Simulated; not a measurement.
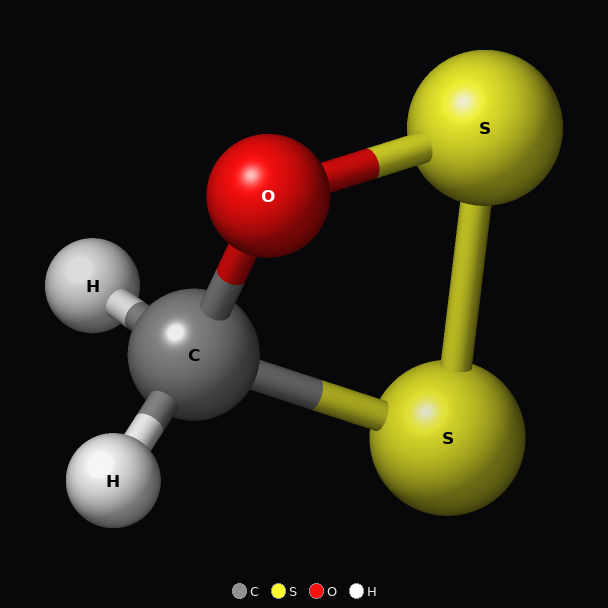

The picture shows a molecular structure as a ball-and-stick model. Every bond is drawn as one stick, whatever its order.

Computed geometry: PBE0-D4/def2-TZVP optimisation. No frequency run is at hand to confirm it as a minimum.

**Count the atoms of each element.**

CH2OS2, 6 atoms: 1 carbon, 2 hydrogen, 1 oxygen and 2 sulfur.

**What is the point group of this geometry?**

C1.

More results for the same structure follow; atom numbers are the same in all pictures, views and colours differ.

Charges

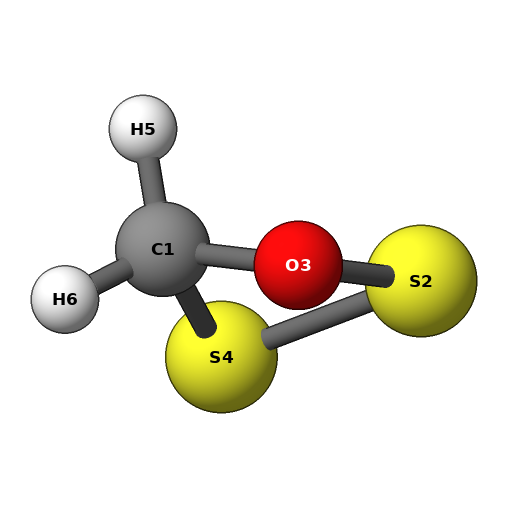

The questions are on Mulliken charges. No frequency run is at hand to confirm it as a minimum. Method: RKS PBE0-D4/def2-TZVP.

Give the Mulliken charges atom by atom.

| atom | value (e) |
| --- | --- |
| C1 | −0.02 |
| S2 | 0.09 |
| O3 | −0.25 |
| S4 | −0.08 |
| H5 | 0.13 |
| H6 | 0.14 |

Electronic properties

No frequency run is at hand to confirm it as a minimum. Level of theory: RKS PBE0-D4/def2-TZVPP.

Computed properties:

- HOMO energy (Kohn–Sham orbital): −6.07 eV
- LUMO energy (Kohn–Sham orbital): −2.17 eV
- HOMO–LUMO gap: 3.90 eV

Dipole moment

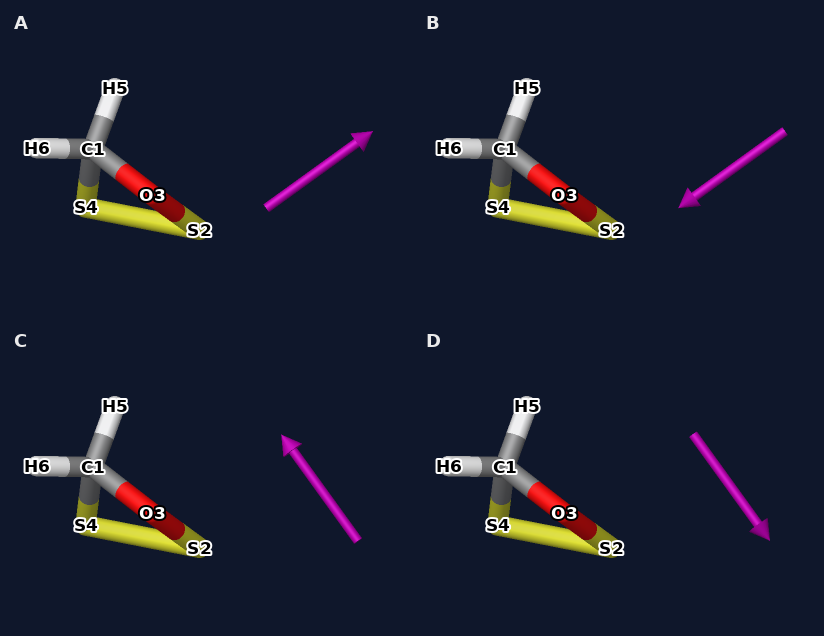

The same molecule four times, each with an arrow. No frequency run is at hand to confirm it as a minimum. Method: RKS PBE0-D4/def2-TZVP.

**Which arrow points along the dipole moment, from the negative to the positive end?**

C. The dipole moment is 1.42 D; it points from the side of S2 to the side of H5, H6 (the outermost atoms at the two ends).

Mulliken values depend strongly on the basis set and can even reverse the polarity of a bond.

Wall time of the runs with 6 atoms in the input: PBE0-D4/def2-TZVPP, 0.95 s; PBE0-D4/def2-TZVP, 8 s. They ran on 2 threads of AMD EPYC 9R45. Launch command: `dft run in.yaml --threads 2 --pin off --events-out ev --progress --plain --max-ram 4352MiB`. Each time covers all that its run computed. The hosts were shared with other jobs. The program was a development build.
